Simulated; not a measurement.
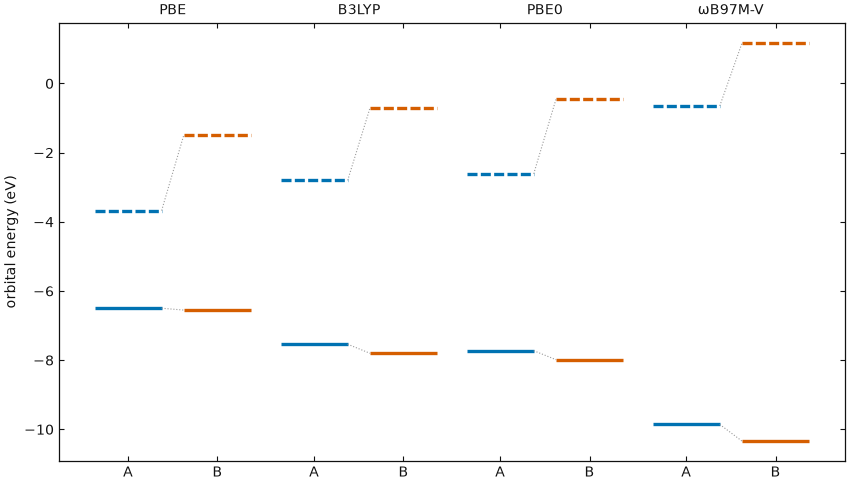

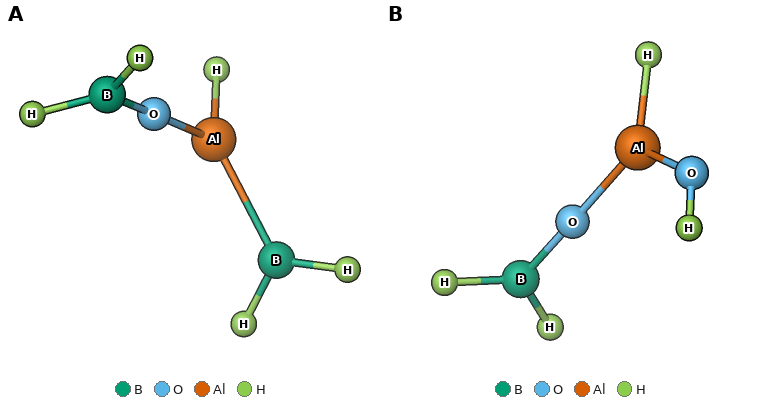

One change: A, AlB₂H₅O (SMILES B[O][AlH][BH2]), becomes B, AlBH₄O₂ (SMILES B[O][AlH][OH]). BH₂ on Al is replaced by OH. HOMO (solid) and LUMO (dashed) computed in def2-TZVPP at PBE0-D4/def2-TZVP geometries, both minima by their frequencies, gas phase. Empty levels above zero depend strongly on the basis.

### What does the change do to HOMO and LUMO?

PBE: the HOMO falls by 0.05 eV, the LUMO rises by 2.20 eV, and the separation goes from 2.82 to 5.08 eV. B3LYP: the HOMO falls by 0.26 eV, the LUMO rises by 2.09 eV, and the separation goes from 4.74 to 7.09 eV. PBE0: the HOMO falls by 0.26 eV, the LUMO rises by 2.16 eV, and the separation goes from 5.11 to 7.54 eV. ωB97M-V: the HOMO falls by 0.48 eV, the LUMO rises by 1.82 eV, and the separation goes from 9.21 to 11.52 eV.

### Do the functionals agree on the effect?

They agree on the direction for both levels; the HOMO shift lies between −0.48 and −0.05 eV and the LUMO shift between 1.82 and 2.20 eV, while the separations themselves differ by up to 6.4 eV between functionals.

Note: one conformer of each flexible molecule.
